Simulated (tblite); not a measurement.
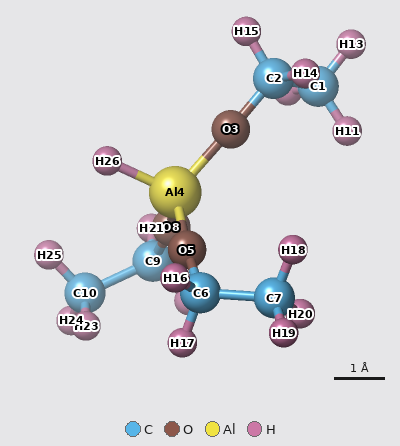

**Figure 1.** The input geometry (ball-and-stick view, seen at a tilt; atoms are numbered from 1 in the order of the input). Sticks mark near contacts. Bond lengths as drawn: Al–H 1.55 Å, Al–O 1.71 to 1.72 Å, C–C 1.53 to 1.54 Å, C–H 1.09 to 1.11 Å and C–O 1.36 Å.

# Run report: C6H16AlO3 (charge −1), frequency calculation

C6H16AlO3, charge −1, SMILES CC[O][AlH-]([O]CC)[O]CC, computed with GFN2-xTB harmonic vibrations, gas phase (tblite 0.8.0).

Input:
```
{"job": {"kind": "ir", "xc": "GFN2-xTB", "basis": "xTB"}, "charge": -1, "multiplicity": 1}
C      2.893157    -1.192253    -1.579989
C      2.469203    -1.771256    -0.222586
O      1.446517    -1.081163     0.348728
Al     0.285579    -0.009179     0.999522
O     -1.292517    -0.667934     1.038312
C     -2.510920    -1.270013     1.020742
C     -2.689208    -2.211707    -0.178949
O      0.332845     1.520684     0.225886
C      0.183559     2.833184    -0.096097
C     -0.510452     3.628318     1.017236
H      2.050926    -1.227201    -2.266724
H      3.180592    -0.152658    -1.445994
H      3.729623    -1.753432    -1.999374
H      2.188198    -2.835522    -0.373007
H      3.355171    -1.769514     0.443644
H     -2.666171    -1.859907     1.947047
H     -3.322862    -0.512391     0.986707
H     -1.921566    -2.980829    -0.146957
H     -3.674863    -2.679020    -0.164863
H     -2.567620    -1.646135    -1.099533
H      1.172062     3.301950    -0.291757
H     -0.411135     2.947988    -1.025464
H     -1.485208     3.188163     1.209970
H     -0.627220     4.677511     0.741678
H      0.079249     3.550366     1.926361
H      0.679588     0.194801     2.487764
```

The first line tells a small driver script what to run in tblite; the rest is the geometry in Å.

Launched with:
```bash
OMP_NUM_THREADS=1 python <driver script> task.json out
```

The program's output:
```
mode    cm-1     km/mol
  1      -0.6      1.52
  2       7.6      0.29
  3       9.7      0.79
  4      42.1      3.73
  5      50.0      0.99
  6      61.2      0.36
  7      76.0      3.31
  8     104.2      1.70
  9     110.4      0.05
 10     171.7      6.19
 11     182.3      4.31
 12     218.8      1.95
 13     226.2      0.23
 14     232.6      4.16
 15     251.0     12.59
 16     372.2      2.25
 17     413.2      5.05
 18     422.5     12.04
 19     498.9     21.00
 20     579.2      5.66
 21     586.6      3.66
 22     717.7    329.88
 23     723.8    328.51
 24     827.1      2.42
 25     827.3      2.28
 26     828.2      2.95
 27     953.5      1.05
 28     955.3     21.43
 29     956.1     20.43
 30    1068.4     22.72
 31    1069.9     25.98
 32    1071.4     17.10
 33    1159.6      1.94
 34    1160.1      4.00
 35    1160.9      7.56
 36    1199.2    460.93
 37    1203.6    475.84
 38    1233.5     57.31
 39    1277.1      0.37
 40    1277.6      0.60
 41    1277.9      0.94
 42    1354.1     25.98
 43    1354.4     17.24
 44    1355.9     10.30
 45    1381.6      8.06
 46    1381.9      9.18
 47    1382.4      2.01
 48    1477.6      0.02
 49    1480.8      0.02
 50    1481.7      0.00
 51    1503.7      8.16
 52    1504.5      7.04
 53    1504.8      1.53
 54    1508.0     15.93
 55    1508.7     14.69
 56    1509.3      2.12
 57    1715.3    282.84
 58    2692.0    128.61
 59    2695.9    202.56
 60    2699.1    205.14
 61    2755.6    268.51
 62    2759.5    178.06
 63    2765.4    121.06
 64    2974.8    150.85
 65    2975.8    112.37
 66    2978.0     83.14
 67    3031.3     30.64
 68    3031.6     57.90
 69    3037.4     29.16
 70    3038.0     49.03
 71    3040.3     34.77
 72    3046.0     32.13
ZPE 553.218  H(298)-E 597.588  G(298)-E 435.054 kJ/mol  S 545.14 J/(mol K)
```

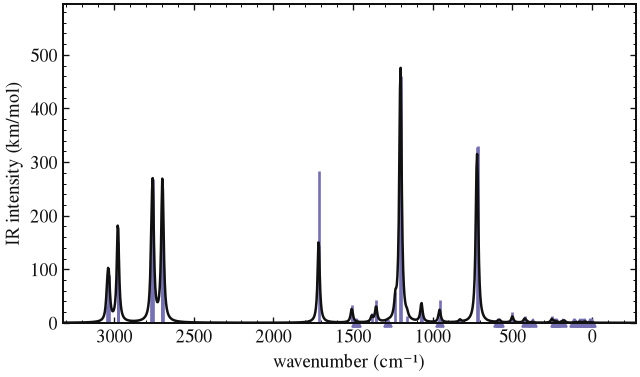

**Figure 2.** Harmonic infrared spectrum, unscaled: sticks (degenerate modes added up, dark ones marked on the axis) with a Lorentzian envelope of 16 cm⁻¹ full width, scaled to the tallest stick. 72 modes from 1i to 3046 cm⁻¹, none imaginary beyond the noise of the force constants (under 8i cm⁻¹). The strongest line is at 1204 cm⁻¹ (476 km/mol).

Key numbers:

- outcome: converged
- total energy: −943.6953 eV
- zero-point energy: 132.2220 kcal/mol
- hardware: 1 CPU thread, shared host
- wall time: 2.5 s
- peak memory: 0.76 GiB
